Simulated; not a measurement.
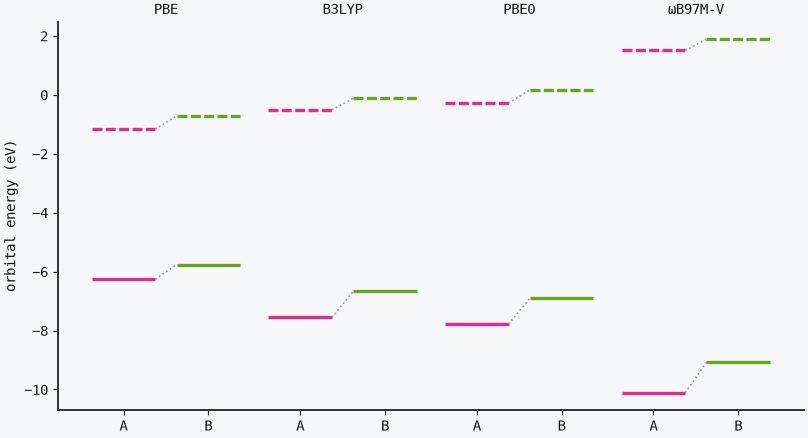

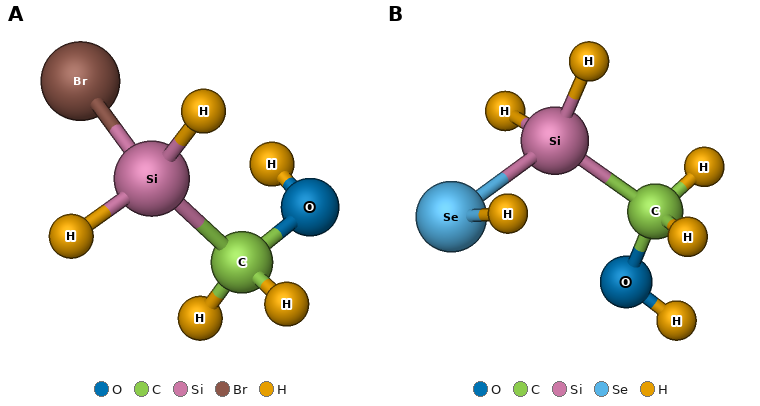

One change: A, CH₅BrOSi (SMILES OC[SiH2]Br), becomes B, CH₆OSeSi (SMILES OC[SiH2][SeH]). Br on Si is replaced by SeH. HOMO (solid) and LUMO (dashed) computed in def2-TZVPP at PBE0-D4/def2-TZVP geometries, both minima by their frequencies, gas phase. Empty levels above zero depend strongly on the basis.

What does the change do to HOMO and LUMO?

PBE: the HOMO rises by 0.50 eV, the LUMO rises by 0.46 eV, and the separation goes from 5.09 to 5.05 eV. B3LYP: the HOMO rises by 0.88 eV, the LUMO rises by 0.39 eV, and the separation goes from 7.05 to 6.55 eV. PBE0: the HOMO rises by 0.87 eV, the LUMO rises by 0.45 eV, and the separation goes from 7.50 to 7.08 eV. ωB97M-V: the HOMO rises by 1.03 eV, the LUMO rises by 0.38 eV, and the separation goes from 11.61 to 10.96 eV.

Do the functionals agree on the effect?

They agree on the direction for both levels; the HOMO shift lies between 0.50 and 1.03 eV and the LUMO shift between 0.38 and 0.46 eV, while the separations themselves differ by up to 6.5 eV between functionals.

Known limits of this run: one conformer of each flexible molecule.
